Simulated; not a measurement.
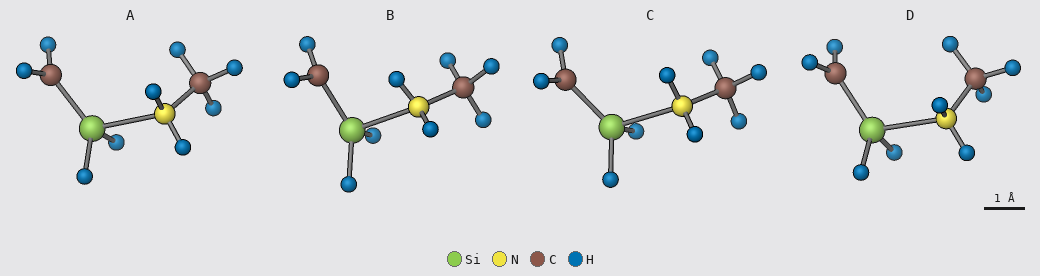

4 geometries from one relaxation of C2H9NSi (started from a transition state, displaced along its imaginary mode), in shuffled order. Style: ball-and-stick. Shown face on.

Computed with RKS PBE0-D4/def2-TZVP. Set-up: force threshold 0.005 eV/Å; at most 200 steps.

Put them in the order of the run, from the start to the converged end.

B, C, A, D. They are steps 0, 4, 12, 22, at +47.9 kJ/mol, +6.15 kJ/mol, +2.80 kJ/mol relative to the last. An H atom moves most after the best rigid fit: 1.13 Å. Largest moves by element: H 1.13 Å, C 0.43 Å, N 0.36 Å, Si 0.17 Å. Some distances before and after: H–N 0.941 → 1.017 Å, N–Si 1.990 → 2.043 Å, C–Si 1.735 → 1.714 Å, H–Si 1.500 → 1.493 Å. Bond angles that change, for instance: Si–N–H 81.8° → 104.2°, N–Si–C 92.0° → 112.6°, Si–N–C 120.7° → 111.6°. Among other motions, groups turn about N–Si by about 60°. Over 19 accepted moves (22 points after the start) the energy falls by 47.9 kJ/mol. Largest force component: 5 eV/Å at the start, 0.0049 eV/Å at the end. The line search rejected the trial steps at points 9, 19, 21 of the run, counted from 0.

Run time: a run of the PBE0-D4/def2-TZVP calculation behind this (13 atoms in its input) took 46 s on 4 threads of Arm Neoverse V2. The command was `dft run in.yaml --threads 4 --pin off --events-out ev --progress --plain --max-ram 9574MiB`. The host was shared, so the time is rough. The program was a development build.
